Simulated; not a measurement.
# Layer-resolved density of states of N/Na(110)

The density of states of N/Na(110), projected onto the atoms of each layer (PBE-D3(BJ), 5 × 5 k-points in the plane). Symbols along the top name the layers, the dashed line is the Fermi level. The brightest or darkest 1 % of values share one colour.

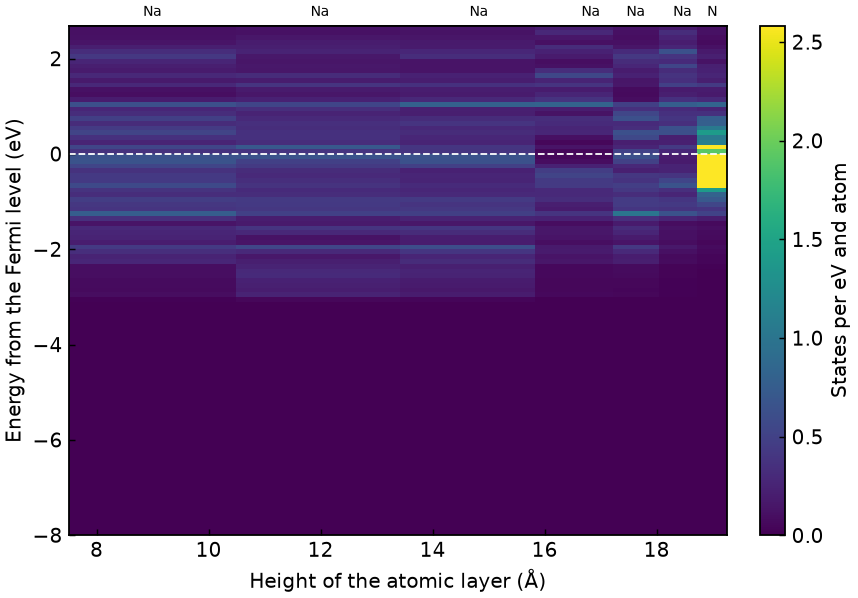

Within 1 eV of the Fermi level the N layer at 19.0 Å (one atom a cell, where full layers have four) has the most states, 2.58 per eV and atom, and the Na layer at 16.8 Å (one atom a cell, where full layers have four) the fewest, 0.25. There is one N atom to 50.6 Å² of surface. N sits on the upper face alone, on top of metal atoms; whether it would rather sit elsewhere isn't told here. The lower face is bare. Only some of the empty bands were computed, so the map stops below the last of them and may lack states near its top.

Cost of the run (relaxation of atoms and DOS, PBE-D3(BJ), Na16N, 17 atoms, k-mesh 5×5×1, cutoff 420 eV): 4.9 min of wall time on 4 threads of Arm Neoverse V1, shared host.
